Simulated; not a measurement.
# CH₃GeNS: what the fields show

```tsv
atom	x (Å)	y (Å)	z (Å)
N	2.3419	-0.7451	1.4579
C	1.5060	-1.0110	0.6703
S	0.3296	-1.4485	-0.4710
Ge	-0.8502	0.5149	-0.4190
H	0.1020	1.6537	-0.8447
H	-1.3966	0.7067	1.0127
H	-1.9715	0.2612	-1.4520
```

Level of theory: RKS PBE-D4/def2-SVP.

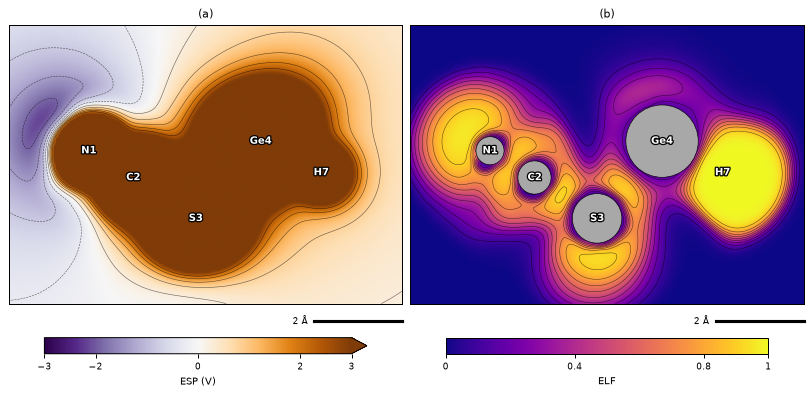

Figure 1. (a) electrostatic potential; (b) ELF on the plane of atoms S3, Ge4 and H7. Grey discs cover the atomic cores in the ELF map.

> What do the fields say about this system?

- The plane passes through N, C, S, Ge and H nuclei.
- C–N (1.18 Å): the ELF peaks at about 0.85 between the atoms; a multiple bond.
- C–S (1.70 Å): the ELF peaks at about 0.90 between the atoms, as expected for a covalent bond.
- Ge–S (2.29 Å): the ELF peaks at about 0.90 in the valence shell of S, 0.9 Å from its nucleus, and is about 0.75 at the midpoint.
- Ge–H (1.55 Å): the ELF climbs to about 1 towards the hydrogen.
- The ELF also peaks beside S3 and N1, away from the bonds: lone-pair regions.
- In this plane, outside the dense part of the molecule, the potential is most negative (−2.1 V) near N1.

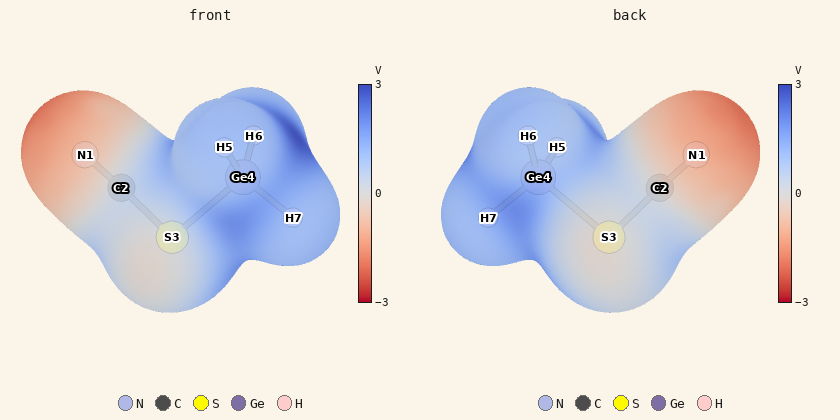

Figure 2. The electrostatic potential painted on the density surface at 0.004 e/bohr³, seen from the front and from behind; the colour scale runs from red (negative) to blue (positive).

> Describe the electrostatic potential map.

The most negative region (about −2.0 V) lies over N1, the most positive (about +2.8 V) over Ge4. N1 is a likely acceptor of a hydrogen bond.

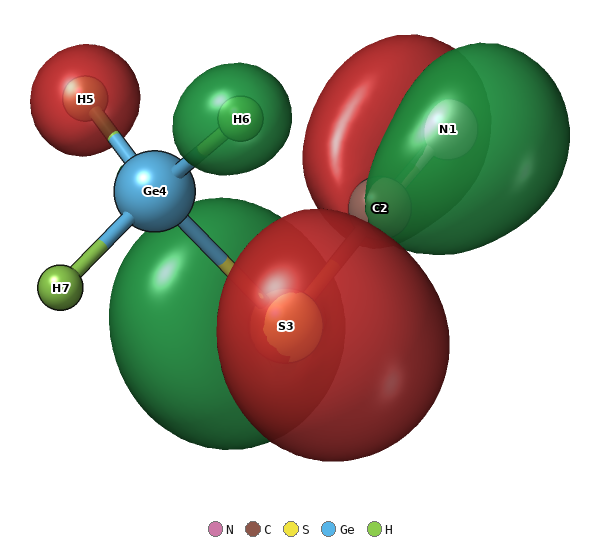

Figure 3. One frontier orbital at ±0.08 Å⁻³ᐟ² (green and red are the two phases), seen at an oblique angle.

> Which orbital is it: HOMO or LUMO?

The HOMO, at −6.53 eV. By Hirshfeld shares it lies mainly on S3 (about 55 %), N1 (about 25 %) and C2 (about 10 %).

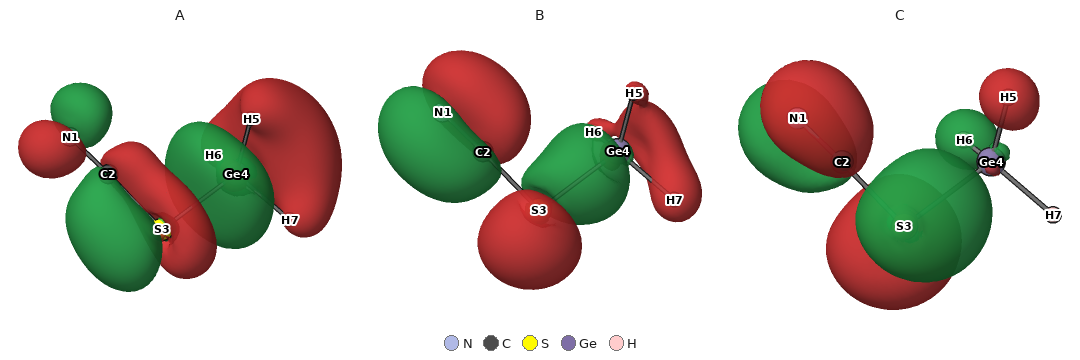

Figure 4. Three frontier orbitals at ±0.08 Å⁻³ᐟ² (green and red are the two phases), in no order.

> Which picture is the HOMO−1, the HOMO and the LUMO?

B is the HOMO−1 (−7.66 eV). Its weight (Hirshfeld) is mainly on N1 (about 40 %), S3 (about 25 %), C2 (about 20 %) and Ge4 (about 10 %). C is the HOMO (−6.53 eV). By Hirshfeld shares it lies mainly on S3 (about 55 %), N1 (about 25 %) and C2 (about 10 %). A is the LUMO (−1.99 eV). It lies mainly on Ge4 (about 45 %), S3 (about 25 %), N1 (about 10 %) and C2 (about 10 %).

> What is the HOMO–LUMO gap?

4.54 eV between the orbital energies.

Timing: the PBE-D4/def2-SVP relaxation behind this (7 atoms in its input) took 8.5 s on 2 threads of AMD EPYC 9R14 (Zen 4), with a peak memory of 0.16 GiB. Command: `dft run input.yaml --threads 2 --pin off --max-ram 3072MiB --backend cpu --events-out ev --progress --plain --runs-dir out`. The host was shared with other jobs. The program was a development build.
